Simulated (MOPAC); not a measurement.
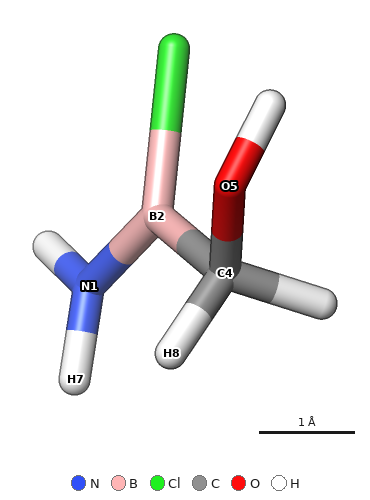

The structure as given in the input (stick view, seen at a tilt; atoms are numbered from 1 in the order of the input).

# CH$_{5}$BClNO (charge +1): single-point calculation

System: CH$_{5}$BClNO, charge +1, multiplicity 2.
Method: PM6-DH+, unrestricted, dispersion DH+ (MOPAC 23.2.5).

The geometry was optimised with PM6-DH+.

Input (input.mop)
```
UHF DISP DOUBLET CHARGE=1 1SCF PM6-DH+ AUX(PRECISION=6) T=10M THREADS=1
CH5BClNO

N     -1.506274 +1     0.775873 +1     0.293139 +1
B     -0.145992 +1     0.464876 +1     0.263235 +1
Cl     0.984559 +1     1.512369 +1     1.151658 +1
C      0.496258 +1    -0.748770 +1    -0.543946 +1
O      1.672129 +1    -1.260743 +1     0.069437 +1
H     -1.868261 +1     1.554526 +1     0.806202 +1
H     -2.194049 +1     0.219693 +1    -0.169400 +1
H     -0.177677 +1    -1.621770 +1    -0.565523 +1
H      0.720026 +1    -0.417547 +1    -1.572189 +1
H      2.331615 +1    -0.547332 +1     0.217721 +1
```

Command:
```bash
mopac input.mop
```

Output
```
MOPAC v23.2.5
PM6-DH+ CALCULATION RESULTS

 *  PM6-DH+    - CORRECT DISPERSION AND HYDROGEN BOND TERMS USING PM6-DH+
 *  DOUBLET    - SPIN STATE DEFINED AS A DOUBLET
 *  UHF        - UNRESTRICTED HARTREE-FOCK CALCULATION
 *
 *
 *
 *                 CHARGE ON SYSTEM = +1
 *
 *
 *
 *  1SCF       - DO 1 SCF AND THEN STOP
 *  THREADS=1  - MULTI-THREADING NOT USED
 *  AUX        - OUTPUT AUXILIARY INFORMATION
 *  DISP       - PRINT DISPERSION AND HYDROGEN BOND ENERGIES
UHF DISP DOUBLET CHARGE=1 1SCF PM6-DH+ AUX(PRECISION=6) T=10M THREADS=1
 CH5BClNO

   ATOM   CHEMICAL          X               Y               Z
  NUMBER   SYMBOL      (ANGSTROMS)     (ANGSTROMS)     (ANGSTROMS)

     1       N         -1.50627400  *   0.77587300  *   0.29313900  *
     2       B         -0.14599200  *   0.46487600  *   0.26323500  *
     3      Cl          0.98455900  *   1.51236900  *   1.15165800  *
     4       C          0.49625800  *  -0.74877000  *  -0.54394600  *
     5       O          1.67212900  *  -1.26074300  *   0.06943700  *
     6       H         -1.86826100  *   1.55452600  *   0.80620200  *
     7       H         -2.19404900  *   0.21969300  *  -0.16940000  *
     8       H         -0.17767700  *  -1.62177000  *  -0.56552300  *
     9       H          0.72002600  *  -0.41754700  *  -1.57218900  *
    10       H          2.33161500  *  -0.54733200  *   0.21772100  *

          CARTESIAN COORDINATES

    NO.       ATOM           X           Y           Z

     1         N         -1.5063      0.7759      0.2931
     2         B         -0.1460      0.4649      0.2632
     3        Cl          0.9846      1.5124      1.1517
     4         C          0.4963     -0.7488     -0.5439
     5         O          1.6721     -1.2607      0.0694
     6         H         -1.8683      1.5545      0.8062
     7         H         -2.1940      0.2197     -0.1694
     8         H         -0.1777     -1.6218     -0.5655
     9         H          0.7200     -0.4175     -1.5722
    10         H          2.3316     -0.5473      0.2177

 "Third-Generation Hydrogen-Bonding Corrections for Semiempirical QM Methods and Force Fields"

           Empirical Formula: C H5 N O B Cl  =    10 atoms

      MOLECULAR POINT GROUP   :   C1

 DOUBLET STATE CALCULATION

          UHF CALCULATION, NO. OF ALPHA ELECTRONS =   15
                           NO. OF BETA  ELECTRONS =   14

 -------------------------------------------------------------------------------
 UHF DISP DOUBLET CHARGE=1 1SCF PM6-DH+ AUX(PRECISION=6) T=10M THREADS=1
 CH5BClNO

     1SCF WAS SPECIFIED, SO BFGS WAS NOT USED
     SCF FIELD WAS ACHIEVED

                              PM6-DH+ CALCULATION

          FINAL HEAT OF FORMATION =        112.21002 KCAL/MOL =     469.48673 KJ/MOL

          TOTAL ENERGY            =     -22239.67051 KCAL/MOL = ELECTRONIC ENERGY + CORE-CORE REPULSION
          ENERGY OF ATOMS         =      22352.42454 KCAL/MOL
                              SUM =        112.75403 KCAL/MOL
          DISPERSION ENERGY       =         -0.54401 KCAL/MOL
                              SUM =        112.21002 KCAL/MOL = FINAL HEAT OF FORMATION

          TOTAL ENERGY            =       -964.40339 EV
          ELECTRONIC ENERGY       =      -3039.92140 EV
          CORE-CORE REPULSION     =       2075.51800 EV
          COSMO AREA              =        119.14 SQUARE ANGSTROMS
          COSMO VOLUME            =        105.59 CUBIC ANGSTROMS

          IONIZATION POTENTIAL    =         15.220378 EV
          ALPHA SOMO LUMO (EV)    =        -15.220 -5.242
          BETA  SOMO LUMO (EV)    =        -15.223 -9.103
          NO. OF ALPHA ELECTRONS  =         15
          NO. OF BETA  ELECTRONS  =         14
          MOLECULAR WEIGHT        =         93.3196         POINT GROUP:  C1

          MOLECULAR DIMENSIONS (Angstroms)

            Atom       Atom       Distance
            H    10    H     6     4.73319
            H     8   Cl     3     3.71387
            O     5    H     9     1.74056

          SCF CALCULATIONS        =          1

          WALL-CLOCK TIME         =      0.012 SECONDS
          COMPUTATION TIME        =      0.009 SECONDS

   ATOM   CHEMICAL          X               Y               Z
  NUMBER   SYMBOL      (ANGSTROMS)     (ANGSTROMS)     (ANGSTROMS)

     1       N         -1.50627400  *   0.77587300  *   0.29313900  *
     2       B         -0.14599200  *   0.46487600  *   0.26323500  *
     3      Cl          0.98455900  *   1.51236900  *   1.15165800  *
     4       C          0.49625800  *  -0.74877000  *  -0.54394600  *
     5       O          1.67212900  *  -1.26074300  *   0.06943700  *
     6       H         -1.86826100  *   1.55452600  *   0.80620200  *
     7       H         -2.19404900  *   0.21969300  *  -0.16940000  *
     8       H         -0.17767700  *  -1.62177000  *  -0.56552300  *
     9       H          0.72002600  *  -0.41754700  *  -1.57218900  *
    10       H          2.33161500  *  -0.54733200  *   0.21772100  *

                             CARTESIAN COORDINATES

   1    N       -1.506274000     0.775873000     0.293139000
   2    B       -0.145992000     0.464876000     0.263235000
   3   Cl        0.984559000     1.512369000     1.151658000
   4    C        0.496258000    -0.748770000    -0.543946000
   5    O        1.672129000    -1.260743000     0.069437000
   6    H       -1.868261000     1.554526000     0.806202000
   7    H       -2.194049000     0.219693000    -0.169400000
   8    H       -0.177677000    -1.621770000    -0.565523000
   9    H        0.720026000    -0.417547000    -1.572189000
  10    H        2.331615000    -0.547332000     0.217721000

           Empirical Formula: C H5 N O B Cl  =    10 atoms

      MOLECULAR POINT GROUP   :   C1

          ALPHA EIGENVALUES
 -40.54053 -35.98429 -31.44760 -30.50867 -25.64597 -23.81662 -23.11377 -22.94730
 -21.72630 -19.79935 -19.25476 -17.63566 -16.83798 -15.77909 -15.22038  -5.24225
  -4.84099  -4.01532  -2.95358  -1.98998  -1.84134  -1.08360  -0.47464   0.89865
   2.12309  83.47600  83.53886  83.72538  84.01347  84.05384

           BETA EIGENVALUES
 -37.42899 -35.96546 -30.81861 -30.37043 -24.86359 -23.22796 -22.67983 -21.74324
 -20.54353 -19.29335 -17.84286 -16.80417 -15.74917 -15.22284  -9.10316  -4.80452
  -4.39014  -3.89106  -2.85042  -1.92091  -1.49990  -0.87774  -0.41803   0.91931
   2.13763  83.51106  83.56874  83.74862  84.02705  84.06576

              NET ATOMIC CHARGES AND DIPOLE CONTRIBUTIONS

  ATOM NO.   TYPE          CHARGE      No. of ELECS.   s-Pop       p-Pop       d-Pop
    1          N          -0.411650        5.4116     1.43961     3.97204
    2          B           0.321329        2.6787     0.92957     1.74910
    3         Cl          -0.106776        7.1068     1.99338     5.10939     0.00400
    4          C          -0.295085        4.2951     1.15583     3.13926
    5          O           0.131289        5.8687     1.85687     4.01185
    6          H           0.293771        0.7062     0.70623
    7          H           0.264728        0.7353     0.73527
    8          H           0.223322        0.7767     0.77668
    9          H           0.260281        0.7397     0.73972
   10          H           0.318791        0.6812     0.68121
 DIPOLE           X         Y         Z       TOTAL
 POINT-CHG.    -0.799    -3.987    -3.379     5.287
 HYBRID         0.195    -0.077    -0.069     0.220
 SUM           -0.604    -4.064    -3.448     5.364

          ATOMIC ORBITAL ELECTRON POPULATIONS

     Atom    s        px        py        pz      x^2-y^2     xz        z^2       yz        xy
    1  N   1.43961   1.15966   1.33441   1.47796
    2  B   0.92957   0.67477   0.55395   0.52038
    3 Cl   1.99338   1.68050   1.67942   1.74947   0.00106   0.00068   0.00049   0.00090   0.00088
    4  C   1.15583   0.90242   1.18501   1.05183
    5  O   1.85687   1.26828   1.43830   1.30527
    6  H   0.70623
    7  H   0.73527
    8  H   0.77668
    9  H   0.73972
   10  H   0.68121

                    (SZ)    =    0.500000
                    (S**2)  =    0.762794

          ATOMIC ORBITAL SPIN POPULATIONS

    Atom   Total    s     px     py     pz   x^2-y^2  xz     z^2    yz     xy
         Atomic
    1  N  0.0025  0.001  0.003  0.003 -0.005
    2  B  0.0830  0.019  0.005  0.039  0.020
    3 Cl  0.0262  0.000 -0.005  0.019  0.011 -0.000  0.000  0.000 -0.000  0.000
    4  C  0.0327 -0.008 -0.029  0.008  0.062
    5  O  0.8328  0.019  0.167  0.079  0.568
    6  H  0.0061  0.006
    7  H -0.0002 -0.000
    8  H -0.0004 -0.000
    9  H  0.0760  0.076
   10  H -0.0587 -0.059

 *                    *
 * JOB ENDED NORMALLY *
 *                    *

 TOTAL JOB TIME:             0.02 SECONDS

 == MOPAC DONE ==
```

Results in brief

- outcome: converged
- total energy: −35.441171 hartree
- dispersion energy: −0.000867 hartree
- heat of formation: 112.21 kcal/mol
- basis functions: 30
- ⟨S²⟩: 0.763
- hardware: 1 thread of Intel Xeon (Granite Rapids), 192 GiB of memory available, shared host
- peak memory: 0.071 GiB

MOPAC's energies along a path are heats of formation.
